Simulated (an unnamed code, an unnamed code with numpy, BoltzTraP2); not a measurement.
# Carriers in Li3TeBr (invented, antiperovskite type), part 3 of 3

Aim: where do the bands of Li3TeBr (invented, antiperovskite type) have their extrema, how heavy are electrons and holes, and what Seebeck coefficient follows?

unnamed code; DFT PBEsol, scalar-relativistic, plane waves, PAW.

So far, gap on the ground-state mesh (eV): step 2 (a first look on a coarse mesh) 2.39; step 3 (relaxing the structure) 3.10; step 5 (tight relaxation) 3.10; step 7 (effective masses) 3.10.

### Step 9. BoltzTraP2 (continued)

Resolved: 1.6 or more steps of the interpolation mesh to the thermal or Fermi wavevector, and some 400 points in the thermal shell; interpolated between the rows of .condtens and .halltens to the stated doping; x, y and z agree. Transport, by row:

```tsv
T (K)	doping (cm^-3, + holes)	mu - E_VBM (eV)	S x (uV/K)	sigma/tau x (1/(Ω m s))	kappa_e/tau x (W/(m K s))	R_H xyz, B along z (cm³/C)	resolved by the mesh
300	-1.00e21	3.522	-31.7	6.11e19	4.42e14	-0.00621	no
300	-3.00e20	3.336	-57.6	2.04e19	1.44e14	-0.0213	no
300	-1.00e20	3.246	-112.3	7.28e18	5.10e13	-0.0633	no
300	-3.00e19	3.182	-156.4	2.38e18	1.83e13	-0.206	no
300	-1.00e19	3.135	-213.1	8.26e17	6.56e12	-0.617	no
300	-1.00e18	3.064	-388.5	8.29e16	6.32e11	-6.29	no
300	1.00e18	0.1395	695.7	2.75e16	1.43e11	5.06	yes
300	1.00e19	0.0796	497.7	2.75e17	1.43e12	0.505	yes
300	3.00e19	0.0506	403.7	8.24e17	4.29e12	0.168	yes
300	1.00e20	0.0171	301.9	2.74e18	1.43e13	0.0497	yes
300	3.00e20	-0.0176	211.9	8.15e18	4.32e13	0.0162	yes
300	1.00e21	-0.0683	122.7	2.55e19	1.51e14	0.0047	no
550	-1.00e21	3.516	-54.3	6.05e19	7.60e14	-0.00622	yes
550	-3.00e20	3.325	-105.9	2.02e19	2.42e14	-0.021	no
550	-1.00e20	3.223	-170.5	7.14e18	8.44e13	-0.0628	no
550	-3.00e19	3.142	-248.8	2.24e18	2.82e13	-0.209	yes
550	-1.00e19	3.08	-330.3	7.60e17	9.94e12	-0.626	yes
550	-1.00e18	2.966	-521.1	7.67e16	1.02e12	-6.27	yes
550	1.00e18	0.3082	774.5	2.37e16	2.10e11	4.61	yes
550	1.00e19	0.1989	576.3	2.37e17	2.10e12	0.46	yes
550	3.00e19	0.1464	481.8	7.09e17	6.31e12	0.153	yes
550	1.00e20	0.0879	378.9	2.35e18	2.10e13	0.0457	yes
550	3.00e20	0.0319	286.6	6.94e18	6.31e13	0.015	yes
550	1.00e21	-0.0378	191	2.19e19	2.08e14	0.00426	yes
800	-1.00e21	3.506	-77.4	5.92e19	1.03e15	-0.00624	yes
800	-3.00e20	3.306	-142.8	1.97e19	3.24e14	-0.021	yes
800	-1.00e20	3.188	-217.1	6.89e18	1.13e14	-0.063	no
800	-3.00e19	3.087	-308.1	2.12e18	3.56e13	-0.21	yes
800	-1.00e19	3.006	-397.6	7.14e17	1.22e13	-0.63	yes
800	-1.00e18	2.844	-593.2	7.18e16	1.23e12	-6.31	yes
800	1.00e18	0.4966	823.5	2.00e16	2.28e11	3.99	yes
800	1.00e19	0.3378	625.2	2.00e17	2.29e12	0.399	yes
800	3.00e19	0.2618	530.6	5.99e17	6.86e12	0.133	yes
800	1.00e20	0.1778	427.4	1.99e18	2.28e13	0.0396	yes
800	3.00e20	0.0992	334	5.89e18	6.81e13	0.0129	yes
800	1.00e21	0.0069	234.8	1.88e19	2.21e14	0.00359	yes
```

Where its mesh resolves the carriers it lies within 2 µV/K of the own sums, in the mean over directions.

### Step 10. Transport again, with the gap or the interpolation changed

Another number of star functions tests whether the interpolation has settled.

This step: DFT PBEsol, scalar-relativistic, plane waves, PAW (unnamed code with numpy post-processing).

This step gave:

- hole density-of-states mass at 300 K: 4.23 m_e, all valleys
- electron density-of-states mass at 300 K: 0.344 m_e, all valleys; rough where light

Mean of the diagonal. Seebeck coefficient against n-type doping:

```tsv
n-type doping (cm^-3)	300 K (μV/K)	600 K (μV/K)	900 K (μV/K)
1.0e17	-579	-735	-811
1.0e18	-383	-537	-613
3.0e18	-294	-444	-519
1.0e19	-	-346	-417
3.0e19	-	-262	-326
1.0e20	-108	-180	-233
3.0e20	-62.5	-114	-155
1.0e21	-30.5	-59.3	-86.3
```

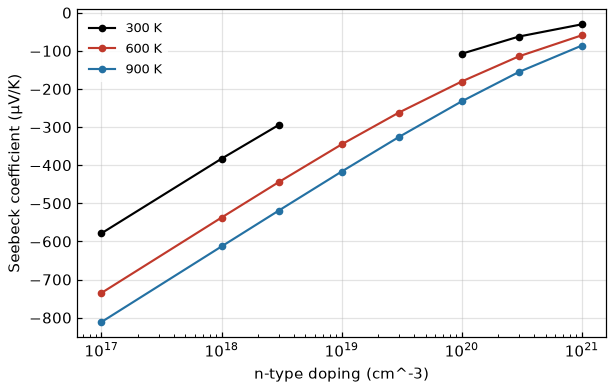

Seebeck coefficient against n-type doping.

Mean of the diagonal. The Seebeck coefficient by p-type doping:

```tsv
p-type doping (cm^-3)	300 K (μV/K)	600 K (μV/K)	900 K (μV/K)
1.0e17	893	985	1036
1.0e18	694	787	838
3.0e18	600	692	743
1.0e19	496	588	640
3.0e19	402	494	545
1.0e20	301	391	442
3.0e20	212	298	348
1.0e21	124	202	248
```

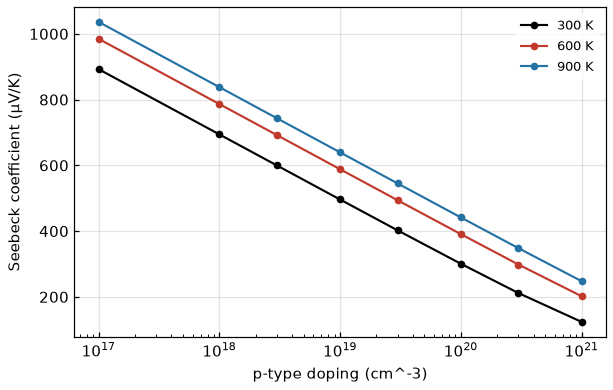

Seebeck coefficient, plotted against p-type doping.

Settings: bands on 10×10×10 points, 185 star functions (2 a point), sums on 50×50×50; no shift of the gap.

For p-type 1e18 cm⁻³ at 900 K the Seebeck coefficient goes from 838 to 838 µV/K.

### Step 11. Results

| Property | Result |
| --- | --- |
| gap | 3.103 eV, indirect |
| valence-band maximum | M |
| conduction-band minimum | Γ |
| electron masses (mₑ) | 0.319, 0.319, 0.319 |
| hole valleys | 3 |
| hole masses along [100], from the top branch down (mₑ) | 0.904, 0.904 |
| hole masses along [111], from the top branch down (mₑ) | 1.9, 0.584 |
| Seebeck coefficient at 300 K, n-type 1e19 cm⁻³ (x, y, z) | -212, -212, -212 µV/K |
| Seebeck coefficient at 300 K, p-type 1e19 cm⁻³ (x, y, z) | 497, 497, 497 µV/K |

In words: Li3TeBr (invented, antiperovskite type) has an indirect gap of 3.10 eV at this level, from M to Γ, with conductivity masses of 0.32 mₑ (from the curvature) for electrons and 1.0 mₑ (thermal average) for holes. The conduction valley is nearly isotropic. A second conduction valley lies only 0.095 eV higher and fills at high doping or temperature. The valence top is 2-fold degenerate, so holes have several branches whose masses depend on direction. At 1e20 cm⁻³ and 300 K the power factor over τ is larger for holes, by a factor of 2.9; equal relaxation times are assumed, which favours heavy bands. BoltzTraP2 and the finer own interpolation differ by 1 µV/K in the median over 5 shared points, 1 at most. Between 1e17 and 1e18 cm⁻³ the Seebeck coefficient of holes falls by 198 µV/K, the (k/e) ln 10 = 198 µV/K a decade of a non-degenerate gas. At 300 K and 1e18 cm⁻³ the electrons give a Lorenz number of 2.62e-8 V²/K², against 1.86e-8 for one parabolic band: non-parabolic or further bands raise it, and so does an edge that the interpolation resolves poorly, so the value is rough. Holes in wide-gap halides tend to trap themselves and hop, and such crystals are hard to dope, so the p-type rows are formal. The order of the valleys is fragile: by their volume potentials in PBEsol the M valley drops below the Γ valley at a volume change of about -3.2 %. Semilocal functionals usually give gaps that are too small, and light masses that are too light along with them. Spin–orbit coupling is left out, which can shift and split bands of the heavier elements. The structure was built on a prototype and is not known to exist; its stability against other structures was not tested. A zone-centre mode is imaginary: this structure is unstable and would distort.

Measured cost of this study's runs, whether or not they are used above (PBEsol, Li3TeBr, 5 atoms), all on 4 threads of AMD EPYC 9R45 (Zen 5), shared host:

| program | run | k-mesh | cutoff | dense mesh | wall time |
| --- | --- | --- | --- | --- | --- |
| unnamed code | cell relaxation | 6×6×6 | 420 eV | – | 1.3 s |
| unnamed code | SCF, dense-mesh levels and bands, from a saved state | 6×6×6 | 420 eV | 10×10×10 | 1.1 s |
| BoltzTraP2 | BoltzTraP2 interpolation and integration | – | – | 10×10×10 | 2.1 s |

[Launcher and loader lines and one remark on files are left out of these logs.]

[Logs are printed without paths, hosts, clocks, repeated set-up lines and the standing remarks that a program may print on its own settings, such as how far it seeks lower states.]

[Hosts, paths, dates, database ids (printed as entryN), source tags and the programs' standing remarks are cut or masked in the printed files.]
